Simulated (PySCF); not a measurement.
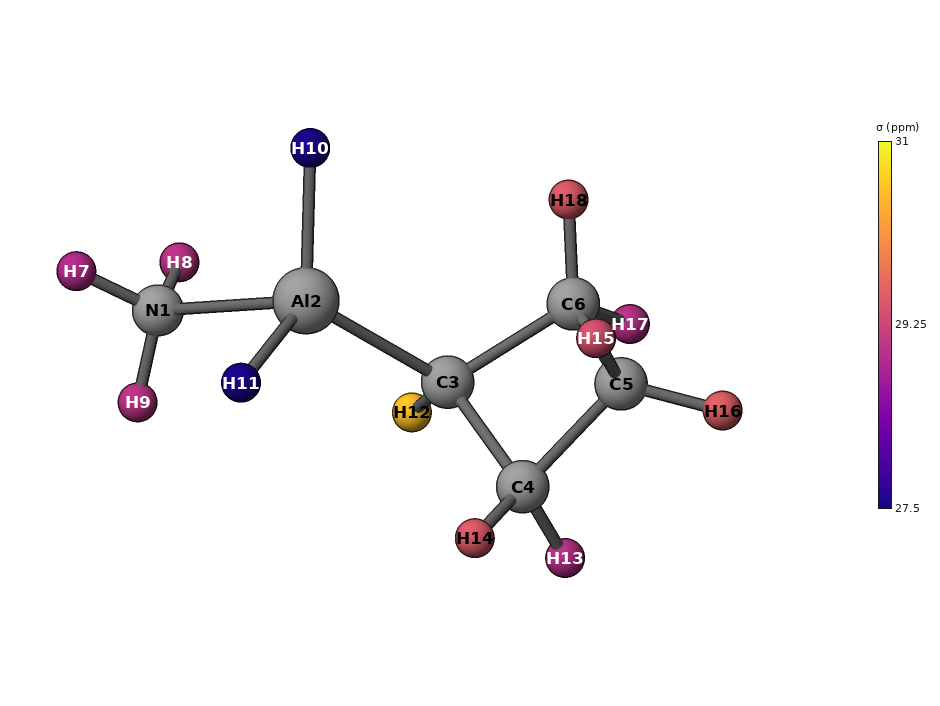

Atoms are coloured by their isotropic NMR shieldings (H only, the others grey). Computed geometry: PBE0-D3(BJ)/def2-SVP optimisation. No frequency run is at hand to confirm it as a minimum. Level of theory: GIAO PBE0/pcSseg-1 NMR shielding, non-relativistic, IEF-PCM acetonitrile (PySCF 2.14.0).

### Which H atom is the most shielded (lowest chemical shift)?

H12 (30.54 ppm).

### Which H atom is the least shielded (highest chemical shift)?

H10, H11 (27.57 to 27.58 ppm).

### How wide is the range of H shifts?

2.97 ppm.

Give the isotropic NMR shieldings of the H atoms atom by atom.

```tsv
atom	σ (ppm)
H7	28.95
H8	29.04
H9	29.04
H10	27.58
H11	27.57
H12	30.54
H13	29.00
H14	29.51
H15	29.39
H16	29.55
H17	28.99
H18	29.51
```

Run time: the PBE0/pcSseg-1 NMR shielding run behind this (18 atoms in its input) needed 39 s on one thread (processor not recorded).
